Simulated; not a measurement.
Single-point calculation of C$_{5}$H$_{11}$Cl$_{2}$Ga

The run: single-point calculation of C$_{5}$H$_{11}$Cl$_{2}$Ga, SMILES CC(C)(C)[CH2][Ga]([Cl])[Cl]. Method and program: RKS r2SCAN0/def2-mTZVP.

The geometry comes from this level: PBE0-D4/def2-TZVP.

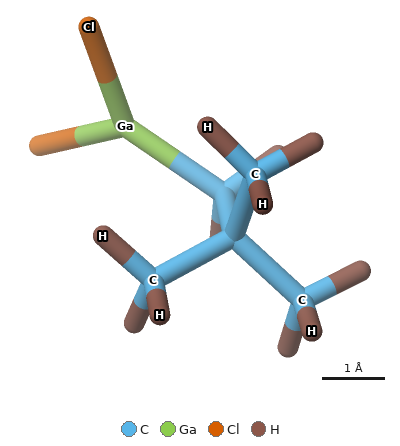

*The structure as given in the input (stick view, seen at a tilt). Sticks mark near contacts.*

Bond lengths as drawn: Cl–Ga 2.14 Å, C–C 1.53 Å, C–Ga 1.96 Å and C–H 1.09 to 1.10 Å.

## Outcome

- outcome: refused by the program
- hardware: 4 CPU threads, shared host

This input holds a deliberate fault: key. The program refused the input: “YAML parse error: error: line 26 column 1: unknown field `outputs`, expected one of crystal, accuracy, basis, kpoints, hamiltonian, magnetization, projection, total_charge, correlation, batch, efield, external_charges, scf, relax, neb, saddle, md, ramp, phonons, dielectric, real_time, elastic, magnetic_configurations, …”

## Input
```yaml
crystal:
  periodic: [false, false, false]
  atoms:
    - {symbol: C, position_ang: [0.110432, -1.614372, 0.048157]}
    - {symbol: C, position_ang: [-0.163772, -0.156298, 0.403223]}
    - {symbol: C, position_ang: [1.138611, 0.526658, 0.812887]}
    - {symbol: C, position_ang: [-1.150554, -0.098851, 1.569133]}
    - {symbol: C, position_ang: [-0.782375, 0.579045, -0.793295]}
    - {symbol: Ga, position_ang: [0.460582, 0.928929, -2.267019]}
    - {symbol: Cl, position_ang: [1.632204, -0.529954, -3.314866]}
    - {symbol: Cl, position_ang: [0.768139, 2.913303, -3.019768]}
    - {symbol: H, position_ang: [0.538275, -2.143541, 0.903623]}
    - {symbol: H, position_ang: [-0.813016, -2.127173, -0.234435]}
    - {symbol: H, position_ang: [0.811901, -1.704219, -0.785056]}
    - {symbol: H, position_ang: [0.984144, 1.589643, 1.018356]}
    - {symbol: H, position_ang: [1.900684, 0.437194, 0.027234]}
    - {symbol: H, position_ang: [1.559977, 0.068613, 1.711299]}
    - {symbol: H, position_ang: [-1.349452, 0.934188, 1.866825]}
    - {symbol: H, position_ang: [-2.103140, -0.560969, 1.297326]}
    - {symbol: H, position_ang: [-0.755209, -0.630704, 2.439017]}
    - {symbol: H, position_ang: [-1.638168, 0.023172, -1.189808]}
    - {symbol: H, position_ang: [-1.149254, 1.565338, -0.492813]}
basis:
  gaussian: {orbitals: def2-mTZVP, point_charges: [{charge: 0.50, position_ang: [5.483, -0.620, 0.518]}]}
hamiltonian: {xc: {name: r2SCAN0}}
outputs: {forces: true}
output: {forces: true}
```

Launched with:
```bash
dft run in.yaml --threads 4 --pin off --events-out ev --progress --plain --max-ram 46080MiB --backend cpu
```

## Output
```
Error: YAML parse error: error: line 26 column 1: unknown field `outputs`, expected one of crystal, accuracy, basis, kpoints, hamiltonian, magnetization, projection, total_charge, correlation, batch, efield, external_charges, scf, relax, neb, saddle, md, ramp, phonons, dielectric, real_time, elastic, magnetic_configurations, gw, evaluate, workflow, output, checkpoint, execution
  --> <input>:26:1
   |
24 |   gaussian: {orbitals: def2-mTZVP, point_charges: [{charge: 0.50,…
25 | hamiltonian: {xc: {name: r2SCAN0}}
26 | outputs: {forces: true}
   | ^ unknown field `outputs`, expected one of crystal, accuracy, basis, kpoints, hamiltonian, magnetization, projection, total_charge, correlation, batch, efield, external_charges, scf, relax, neb, saddle, md, ramp, phonons, dielectric, real_time, elastic, magnetic_configurations, gw, evaluate, workflow, output, checkpoint, execution
27 | output: {forces: true}
   |
```

Timing: the run behind this (19 atoms in its input) lasted 0.05 s of wall time on 4 threads of AMD EPYC 7R13. The machine was shared, so the time is rough. The program was a development build.
